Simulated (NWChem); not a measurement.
# TiHSCl2F: energy and gradient calculation

The run: energy and gradient calculation of TiHSCl2F, SMILES [F][Ti]([SH])([Cl])[Cl]. Method and program: HF/STO-3G, RHF (NWChem 7.3.0).

The geometry comes from this level: PBE0-D4/def2-TZVP.

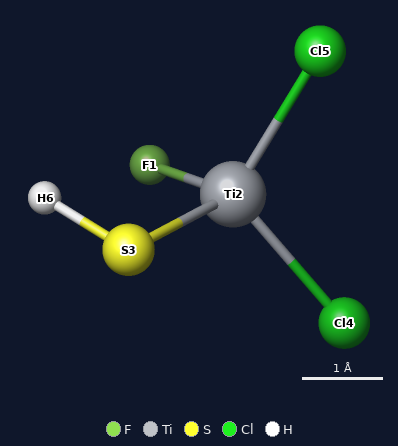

Fig. 1: The structure as given in the input (ball-and-stick view, seen at a tilt; atoms are numbered from 1 in the order of the input). Sticks mark near contacts. Bond lengths as drawn: Cl–Ti 2.17 to 2.18 Å, F–Ti 1.74 Å, H–S 1.35 Å and S–Ti 2.26 Å.

**Input**
```
start nw
memory total 2200 mb
charge 0

geometry noautosym nocenter noautoz
  F     -1.566400     0.055900     0.865000
  Ti    -0.316800     0.049600    -0.339800
  S      1.590100    -0.640700     0.660700
  Cl    -0.711500    -1.332400    -1.966300
  Cl    -0.049400     2.063200    -1.122300
  H      1.096200    -0.259700     1.856500
end

basis "ao basis" spherical bse
  * library STO-3G
end

scf
  thresh 1e-08
  maxiter 80
  noprint "final vectors analysis"
end

task scf gradient
```

Run on 1 thread of Intel Xeon @ 2.90GHz (Ice Lake), 16 GiB of memory available, shared host.

Run as:
```bash
nwchem nw.nw > nw.out
```

**Log**
```
Northwest Computational Chemistry Package (NWChem) 7.3.0
             --------------------------------------------------------

           Job information
           ---------------

    nwchem branch   = 7.3.0
    use scalapack   = T
    input           = nw.nw
    prefix          = nw.
    data base       = ./nw.db
    status          = startup
    nproc           =        1

           Memory information
           ------------------

    heap     =     72089598 doubles =      550.0 Mbytes
    stack    =     72089595 doubles =      550.0 Mbytes
    global   =    144179200 doubles =     1100.0 Mbytes (distinct from heap & stack)
    total    =    288358393 doubles =     2200.0 Mbytes
    verify   = yes
    hardfail = no

           Directory information
           ---------------------

  0 permanent = .
  0 scratch   = .

                                NWChem Input Module
                                -------------------

 Scaling coordinates for geometry "geometry" by  1.889725989
 (inverse scale =  0.529177249)

                             Geometry "geometry" -> ""
                             -------------------------

 Output coordinates in angstroms (scale by  1.889725989 to convert to a.u.)

  No.       Tag          Charge          X              Y              Z
 ---- ---------------- ---------- -------------- -------------- --------------
    1 F                    9.0000    -1.56640000     0.05590000     0.86500000
    2 Ti                  22.0000    -0.31680000     0.04960000    -0.33980000
    3 S                   16.0000     1.59010000    -0.64070000     0.66070000
    4 Cl                  17.0000    -0.71150000    -1.33240000    -1.96630000
    5 Cl                  17.0000    -0.04940000     2.06320000    -1.12230000
    6 H                    1.0000     1.09620000    -0.25970000     1.85650000

      Atomic Mass
      -----------

      F                 18.998400
      Ti                45.948000
      S                 31.972070
      Cl                34.968850
      H                  1.007825

 Effective nuclear repulsion energy (a.u.)     538.1274958700

            Nuclear Dipole moment (a.u.)
            ----------------------------
        X                 Y               Z
 ---------------- ---------------- ----------------
   -14.1062375870     6.6272690420   -75.1527018124

            XYZ format geometry
            -------------------
     6
 geometry
 F                    -1.56640000     0.05590000     0.86500000
 Ti                   -0.31680000     0.04960000    -0.33980000
 S                     1.59010000    -0.64070000     0.66070000
 Cl                   -0.71150000    -1.33240000    -1.96630000
 Cl                   -0.04940000     2.06320000    -1.12230000
 H                     1.09620000    -0.25970000     1.85650000

 ==============================================================================
                                internuclear distances
 ------------------------------------------------------------------------------
       center one      |      center two      | atomic units |  angstroms
 ------------------------------------------------------------------------------
    2 Ti               |   1 F                |     3.28023  |     1.73582
    3 S                |   2 Ti               |     4.27336  |     2.26137
    4 Cl               |   2 Ti               |     4.10171  |     2.17053
    5 Cl               |   2 Ti               |     4.11353  |     2.17679
    6 H                |   3 S                |     2.54870  |     1.34872
 ------------------------------------------------------------------------------
                         number of included internuclear distances:          5
 ==============================================================================

 ==============================================================================
                                 internuclear angles
 ------------------------------------------------------------------------------
        center 1       |       center 2       |       center 3       |  degrees
 ------------------------------------------------------------------------------
    1 F                |   2 Ti               |   3 S                |   107.52
    1 F                |   2 Ti               |   4 Cl               |   113.05
    1 F                |   2 Ti               |   5 Cl               |   109.55
    3 S                |   2 Ti               |   4 Cl               |   106.89
    3 S                |   2 Ti               |   5 Cl               |   109.74
    4 Cl               |   2 Ti               |   5 Cl               |   110.00
    2 Ti               |   3 S                |   6 H                |    89.84
 ------------------------------------------------------------------------------
                            number of included internuclear angles:          7
 ==============================================================================

 Summary of "ao basis" -> "" (spherical)
 ------------------------------------------------------------------------------
       Tag                 Description            Shells   Functions and Types
 ---------------- ------------------------------  ------  ---------------------
 *                           STO-3G                   on all atoms

                      Basis "ao basis" -> "ao basis" (spherical)
                      -----
  [basis functions not shown]

 Summary of "ao basis" -> "ao basis" (spherical)
 ------------------------------------------------------------------------------
       Tag                 Description            Shells   Functions and Types
 ---------------- ------------------------------  ------  ---------------------
 F                           STO-3G                  3        5   2s1p
 Ti                          STO-3G                  8       18   4s3p1d
 S                           STO-3G                  5        9   3s2p
 Cl                          STO-3G                  5        9   3s2p
 H                           STO-3G                  1        1   1s

                                 NWChem SCF Module
                                 -----------------

  ao basis        = "ao basis"
  functions       =    51
  atoms           =     6
  closed shells   =    41
  open shells     =     0
  charge          =   0.00
  wavefunction    = RHF
  input vectors   = atomic
  output vectors  = ./nw.movecs
  use symmetry    = F
  symmetry adapt  = F

 Summary of "ao basis" -> "ao basis" (spherical)
 ------------------------------------------------------------------------------
       Tag                 Description            Shells   Functions and Types
 ---------------- ------------------------------  ------  ---------------------
 F                           STO-3G                  3        5   2s1p
 Ti                          STO-3G                  8       18   4s3p1d
 S                           STO-3G                  5        9   3s2p
 Cl                          STO-3G                  5        9   3s2p
 H                           STO-3G                  1        1   1s

 Forming initial guess at       0.0s

      Superposition of Atomic Density Guess
      -------------------------------------

 Sum of atomic energies:       -2240.22475891

      Non-variational initial energy
      ------------------------------

 Total energy =   -2240.119700
 1-e energy   =   -4170.614678
 2-e energy   =    1392.367482
 HOMO         =      -0.141666
 LUMO         =       0.302505

 Starting SCF solution at       0.2s

 ----------------------------------------------
         Quadratically convergent ROHF

 Convergence threshold     :          1.000E-08
 Maximum no. of iterations :           80
 Final Fock-matrix accuracy:          1.000E-10
 ----------------------------------------------

              iter       energy          gnorm     gmax       time
             ----- ------------------- --------- --------- --------
                 1    -2240.9096486031  1.53D+00  5.13D-01      0.6
                 2    -2241.1474212677  3.92D-01  1.47D-01      1.2
                 3    -2241.1569041055  1.25D-01  3.11D-02      1.6
                 4    -2241.1582694230  1.06D-02  5.24D-03      2.5
                 5    -2241.1582913248  1.21D-04  4.69D-05      3.9
                 6    -2241.1582913285  1.07D-08  2.59D-09      6.4
                 7    -2241.1582913285  3.56D-10  1.13D-10      7.4

       Final RHF  results
       ------------------

         Total SCF energy =  -2241.158291328540
      One-electron energy =  -4165.824809361908
      Two-electron energy =   1386.539022163398
 Nuclear repulsion energy =    538.127495869970

        Time for solution =      7.2s

             Final eigenvalues
             -----------------

              1
    1 -181.7796
    2 -103.6888
    3 -103.6840
    4  -90.7677
    5  -26.0069
    6  -21.5585
    7  -18.1428
    8  -18.1424
    9  -18.1423
   10  -10.3736
   11  -10.3691
   12   -8.6690
   13   -7.8160
   14   -7.8128
   15   -7.8128
   16   -7.8115
   17   -7.8083
   18   -7.8083
   19   -6.3009
   20   -6.2989
   21   -6.2969
   22   -3.1489
   23   -2.0933
   24   -2.0831
   25   -2.0791
   26   -1.5017
   27   -1.0114
   28   -1.0005
   29   -0.8989
   30   -0.5728
   31   -0.5508
   32   -0.5502
   33   -0.4910
   34   -0.4727
   35   -0.4590
   36   -0.4426
   37   -0.4259
   38   -0.4211
   39   -0.4052
   40   -0.3673
   41   -0.3066
   42    0.2039
   43    0.2120
   44    0.2277
   45    0.2478
   46    0.2501
   47    0.3817
   48    0.4726
   49    0.5697
   50    0.5828
   51    0.6528

 center of mass
 --------------
 x =  -0.21366310 y =   0.09174882 z =  -0.94775992

 moments of inertia (a.u.)
 ------------------
        1420.846407573104          16.915769276838        -200.646838807336
          16.915769276838        1153.064820816529          -3.053773061366
        -200.646838807336          -3.053773061366        1331.370620042900

  Mulliken analysis of the total density
  --------------------------------------

    Atom       Charge   Shell Charges
 -----------   ------   -------------------------------------------------------
    1 F    9     9.18   2.00  1.94  5.24
    2 Ti  22    21.18   2.00  2.00  5.99  2.03  5.93  0.56  1.07  1.60
    3 S   16    15.99   2.00  2.00  5.96  1.87  4.16
    4 Cl  17    17.32   2.00  2.00  5.99  1.99  5.34
    5 Cl  17    17.32   2.00  2.00  5.99  1.99  5.35
    6 H    1     1.02   1.02

       Multipole analysis of the density wrt the origin
       ------------------------------------------------

     L   x y z        total         open         nuclear
     -   - - -        -----         ----         -------
     0   0 0 0     -0.000000      0.000000     82.000000

     1   1 0 0     -0.165498      0.000000    -14.106238
     1   0 1 0     -0.128165      0.000000      6.627269
     1   0 0 1      1.022682      0.000000    -75.152702

     2   2 0 0    -43.206360      0.000000    266.380782
     2   1 1 0     -0.366586      0.000000    -11.911269
     2   1 0 1     -0.183697      0.000000    120.502336
     2   0 2 0    -47.547823      0.000000    390.185424
     2   0 1 1     -0.216908      0.000000     -7.200838
     2   0 0 2    -44.546687      0.000000    381.551790

                              NWChem Gradients Module
                              -----------------------

  wavefunction    =   RHF

                         RHF ENERGY GRADIENTS

    atom               coordinates                        gradient
                 x          y          z           x          y          z
   1 F      -2.960067   0.105636   1.634613   -0.041714   0.000044   0.043968
   2 Ti     -0.598665   0.093730  -0.642129    0.015655   0.008213  -0.053467
   3 S       3.004853  -1.210747   1.248542    0.026241  -0.010949  -0.002411
   4 Cl     -1.344540  -2.517871  -3.715768    0.005305   0.004078   0.004550
   5 Cl     -0.093352   3.898883  -2.120839    0.002458  -0.005414   0.000934
   6 H       2.071518  -0.490762   3.508276   -0.007946   0.004027   0.006426

                 ----------------------------------------
                 |  Time  |  1-e(secs)   |  2-e(secs)   |
                 ----------------------------------------
                 |  CPU   |       0.00   |       2.95   |
                 ----------------------------------------
                 |  WALL  |       0.00   |       2.95   |
                 ----------------------------------------

 Task  times  cpu:       10.4s     wall:       10.4s
 Total times  cpu:       10.4s     wall:       10.4s
```

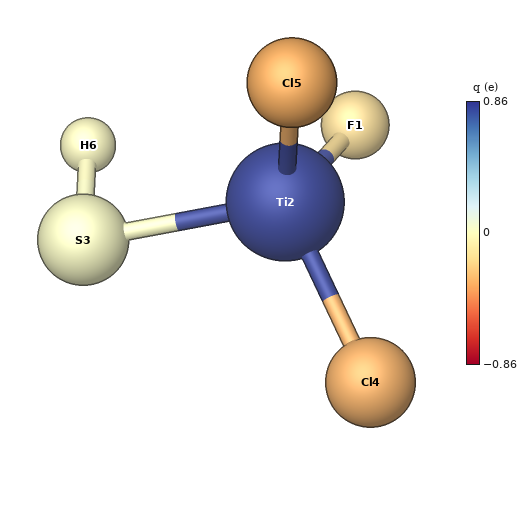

Fig. 2: Mulliken charges, as the colour of each atom (ball-and-stick view, seen at a tilt; atoms are numbered from 1 in the order of the input). By element: F −0.18, Ti +0.82, S +0.01, Cl −0.32 and H −0.02 e.

**Results in brief**

- outcome: converged
- total energy: −2241.158291 hartree
- basis functions: 51
- largest force: 3.117 eV/Å
- dipole moment: 2.65 D
- wall time: 11 s
- peak memory: 0.099 GiB
